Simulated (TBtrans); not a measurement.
# Naphthalenedithiol-15 between adatoms on two Au(111) faces, 3 x 3 cell: one junction, two ways to compute it

The conductance of naphthalenedithiol-15 between adatoms on two Au(111) faces, 3 x 3 cell, counted for one cell of the surface net, at zero bias, for electrons of each energy, on one geometry (PBE, SIESTA), by DZP basis; SZP basis. SZ, SZP and DZP are atomic-orbital bases of growing size. The atoms stand where they were built, without relaxation. Spin–orbit coupling is left out. Both spins are treated alike.

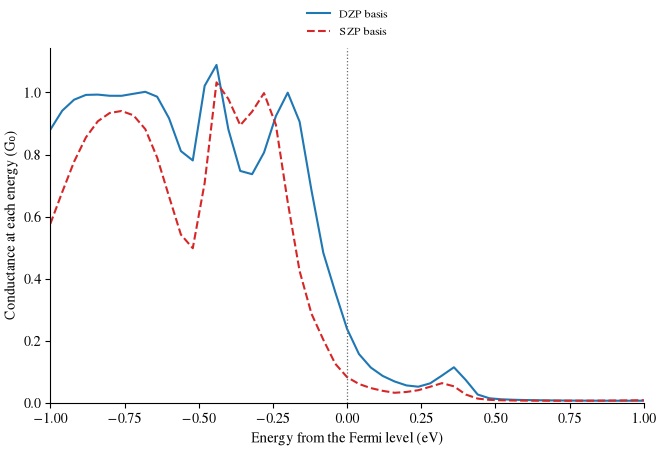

| run | conductance at the Fermi level (G₀ = 2e²/h) |
| --- | --- |
| DZP basis | 0.238 |
| SZP basis | 0.0826 |

At the Fermi level the largest conductance, 0.238 G₀ (DZP basis), is 2.9 times the smallest, 0.0826 G₀ (SZP basis). Over the whole window the curves differ from the first one by 0.17 (root mean square). The largest difference from the first one anywhere in the window is 0.48 G₀. Peaks and dips narrower than the step between energies can be missed or misdrawn.

Wall times in the study that this comes from, which may hold more runs than are used here (TBtrans, transmission, PBE, H3Au37C5S, 92 atoms, k-mesh 4×4×2, transverse mesh 4×4), all on 4 MPI ranks of Arm Neoverse V1, shared host:

| basis | wall time |
| --- | --- |
| DZP | 32 min |
| SZP | 11 min |

Each time is that of one step. Some steps read the files of earlier runs, which need not all be listed here.
